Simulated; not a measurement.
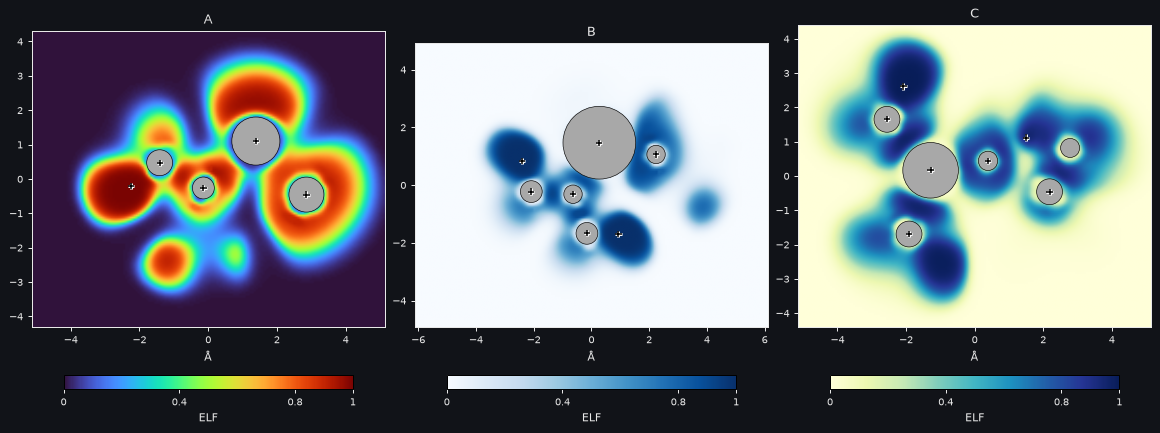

The electron localisation function of 3 systems, each on a plane through atoms (crosses mark nuclei in the plane; grey discs cover the cores).

Theory: RKS PBE0-D4/def2-TZVPP.

System 1: C₂H₇Cl₂NSi, the plane of atoms Si1, N5 and C6. The reactant side of a reaction path; geometry: PBE0-D4/def2-TZVP.

```xyz
13

Si   -0.6193   -1.8965   -0.4753
Cl    1.1794   -1.7833   -1.6308
Cl   -2.0649   -1.2021   -1.8982
H    -1.2968    0.1696    0.6531
N    -0.3677   -0.0074    0.2760
C     0.5856   -0.0802    1.3924
C    -0.0393    1.0852   -0.6517
H     1.5721   -0.3077    0.9879
H     0.6250    0.8671    1.9346
H     0.2900   -0.8837    2.0677
H    -0.7817    1.1114   -1.4469
H     0.9380    0.8870   -1.0878
H    -0.0203    2.0408   -0.1212
```

System 2: C₂H₆AlO···C₄H₉, the plane of atoms C8, Al1 and C9. A transition-state structure; geometry: PBE0-D4/def2-TZVP.

```xyz
23

Al   -0.0164   -1.3717   -1.1142
O     0.4220   -0.5440    0.3005
C     0.2070    1.1883    1.3055
C     0.9951    2.0792    0.4116
C    -1.2750    1.3166    1.2608
C     0.8294    0.5842    2.4251
H     0.8331   -0.3970    1.5432
C     0.4415   -3.2563   -1.3715
C    -1.0185   -0.3861   -2.4835
H     0.9851    3.0853    0.8491
H     2.0312    1.7505    0.3468
H     0.5676    2.1379   -0.5888
H    -1.6505    1.3832    0.2401
H    -1.5464    2.2403    1.7872
H    -1.7557    0.4851    1.7742
H     0.2018    0.3255    3.2717
H     1.8471    0.8811    2.6569
H    -0.4166   -3.8318   -1.7337
H     0.8025   -3.7256   -0.4535
H     1.2274   -3.3652   -2.1273
H    -0.7134   -0.6708   -3.4955
H    -0.9084    0.6984   -2.3941
H    -2.0900   -0.6074   -2.4109
```

System 3: C₃H₁₀Cl₂HfN₂, the plane of atoms Hf1, C5 and H14. The reactant side of a reaction path; geometry: PBE0-D4/def2-TZVP; core potentials replace the inner electrons of Hf.

```xyz
18

Hf    0.3070   -1.3445   -0.0361
N     1.3380   -0.4897   -1.5290
C     0.7910    0.1411   -2.7160
N    -0.3950    0.1766    1.0635
C    -1.1872   -0.2488    2.1976
C    -0.2859    1.6076    0.9542
H     0.3175    1.8779    0.0863
Cl    1.7617   -2.6480    1.3054
Cl   -1.5769   -2.5071   -0.8956
H     2.3507   -0.4921   -1.5385
H    -0.3019    0.1034   -2.6920
H     1.0779    1.1962   -2.7899
H     1.1078   -0.3642   -3.6347
H    -1.2495   -1.3445    2.2514
H    -2.2180    0.1249    2.1352
H    -0.7516    0.0920    3.1462
H    -1.2735    2.0777    0.8461
H     0.1879    2.0418    1.8457
```

**Which map belongs to which system?**

Panel A is system 1, C₂H₇Cl₂NSi: the plane holds Si, Cl, N, C and H. C–N (1.47 Å): the ELF peaks at about 0.95 between the atoms, as expected for a covalent bond. Panel B is system 3, C₃H₁₀Cl₂HfN₂: the plane holds Hf, N, C and H. C–N (1.44 Å): the ELF peaks at about 0.90 between the atoms: a covalent bond. Panel C is system 2, C₂H₆AlO···C₄H₉: the plane holds Al, O, C and H. O2···H7 (1.32 Å): the ELF climbs to about 0.90 towards the hydrogen, whose own shell it is.

Time and hardware: 3 timed runs behind this (PBE0-D4/def2-TZVPP; inputs of 13 to 23 atoms) took 8 to 18 s of wall time each, on 2 to 5 threads of AMD EPYC 7R13, plus one NVIDIA H100 GPU for 2 of the runs. Launch command of the longest: `dft run in.yaml --threads 5 --pin off --events-out ev --progress --plain --max-ram 66560MiB --backend cuda --devices 0, --max-vram 37GiB`. The hosts and some GPUs were shared, so the times are rough. The program was a development build.
